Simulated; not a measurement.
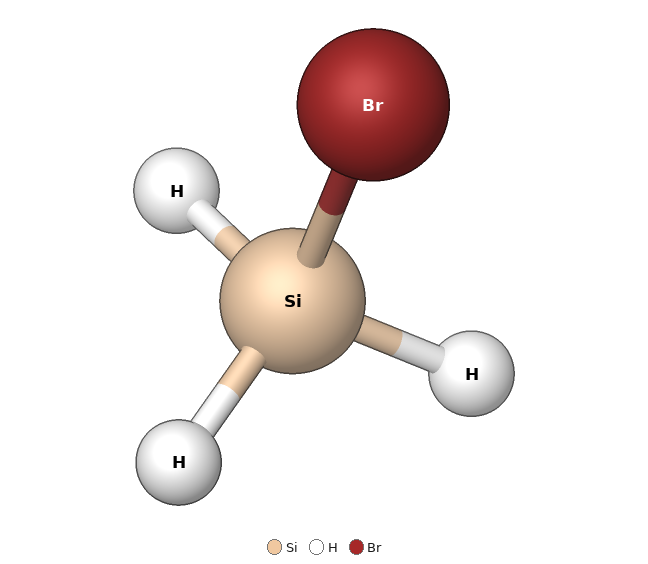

Simulated data, not a measurement (program: the program).

The picture shows a molecular structure as a ball-and-stick model. Every bond is drawn as one stick, whatever its order.

> What is the molecular formula?

BrH₃Si, 5 atoms: 1 bromine, 3 hydrogen and 1 silicon.

> How many sets of symmetry-equivalent atoms are there?

3: 1 Si, 3 H, 1 Br.

> Count the bonded pairs by element.

3 Si–H, 1 Br–Si. Sticks follow a distance rule.

> What is the point group of this geometry?

C3v.

The PBE0-D4/def2-TZVP relaxation behind this (5 atoms in its input) took 3.9 s of wall time on 4 threads of Arm Neoverse V2. The host was shared, and the program was a development build.
